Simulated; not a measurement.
# AlClH2···H2O···NH3: what the fields show

```tsv
atom	x (Å)	y (Å)	z (Å)
Al	-1.4228	-0.6735	-1.9383
Cl	0.7591	-0.4375	-2.1180
H	-1.9164	-2.1072	-1.5135
H	-2.3067	0.5298	-2.4296
H	-0.1466	0.2407	1.1018
O	-1.1128	0.1383	1.0912
H	1.8000	0.4751	0.1174
N	2.0973	0.8082	1.0346
H	-1.2706	-0.6539	1.6253
H	1.5357	1.6138	1.3060
H	1.9838	0.0660	1.7229
```

Not at a stationary point (largest force 1.0 eV/Å).

Level of theory: RKS B3LYP-D4/def2-SVP.

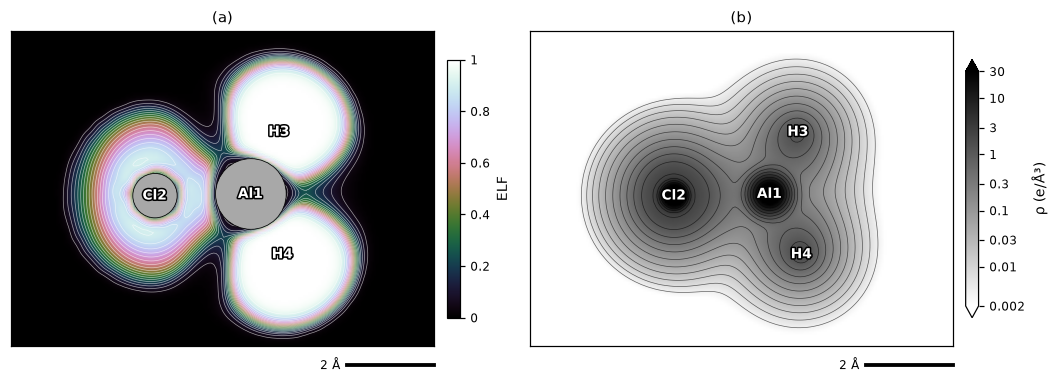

Figure 1. (a) ELF; (b) total electron density on the plane of atoms Cl2, Al1 and H4. Grey discs cover the atomic cores in the ELF map.

**Describe what can be read from this map.**

The plane passes through Al, Cl and H nuclei.
Al–Cl (2.20 Å): ρ is about 0.59 e/Å³ halfway; the ELF peaks at about 0.90 in the valence shell of Cl, 0.9 Å from its nucleus, and is about 0.85 at the midpoint.
Al–H (1.57 Å): ρ at the midpoint is about 0.55 e/Å³; the ELF climbs to about 1 towards the hydrogen.
The ELF also peaks beside Cl2, away from the bonds: lone-pair regions.

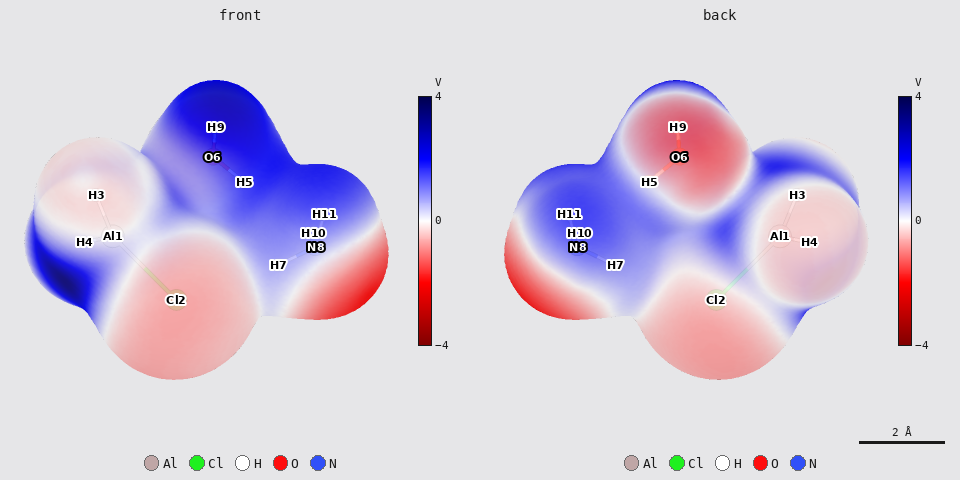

Figure 2. The electrostatic potential painted on the density surface at 0.002 e/bohr³, seen from the front and from behind; red is negative and blue positive.

**Where is the surface potential most negative and most positive?**

The most negative region (about −1.8 V) lies over N8, the most positive (about +3.2 V) over Al1. N8 is a likely acceptor of a hydrogen bond.

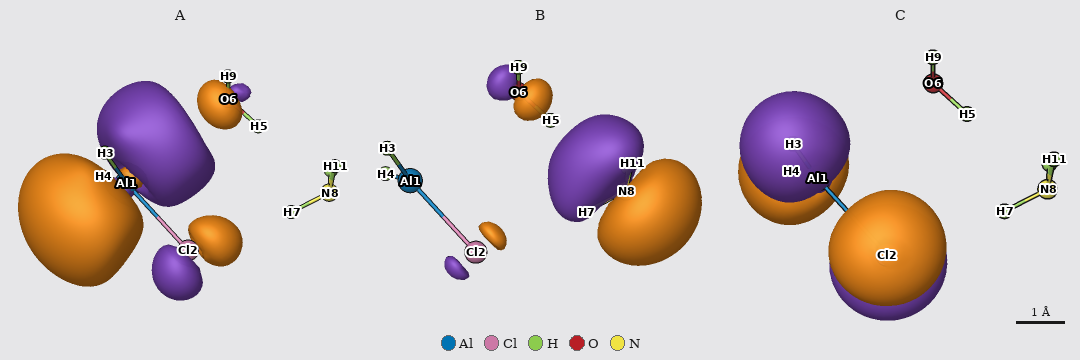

Figure 3. Three frontier orbitals at ±0.08 Å⁻³ᐟ² (orange and purple are the two phases), in no order.

**Which picture is the HOMO−1, the HOMO and the LUMO?**

C is the HOMO−1 (−8.10 eV). Its weight (Hirshfeld) is mainly on Cl2 (about 55 %), Al1 (about 15 %), H3 (about 15 %) and H4 (about 15 %). B is the HOMO (−7.28 eV). Its weight (Hirshfeld) is mainly on N8 (about 80 %); largely a lone pair of N8. A is the LUMO (−1.36 eV). It lies mainly on Al1 (about 70 %) and Cl2 (about 10 %).

**What is the HOMO–LUMO gap?**

5.92 eV between the orbital energies.

Run time: the B3LYP-D4/def2-SVP relaxation behind this (11 atoms in its input) took 14 s (wall time) on 2 threads of Intel Xeon 6975P-C (Granite Rapids), with a peak memory of 0.22 GiB. Command: `dft run input.yaml --threads 2 --pin off --max-ram 3072MiB --backend cpu --events-out ev --progress --plain --runs-dir out`. The host was shared with other jobs. The program was a development build.
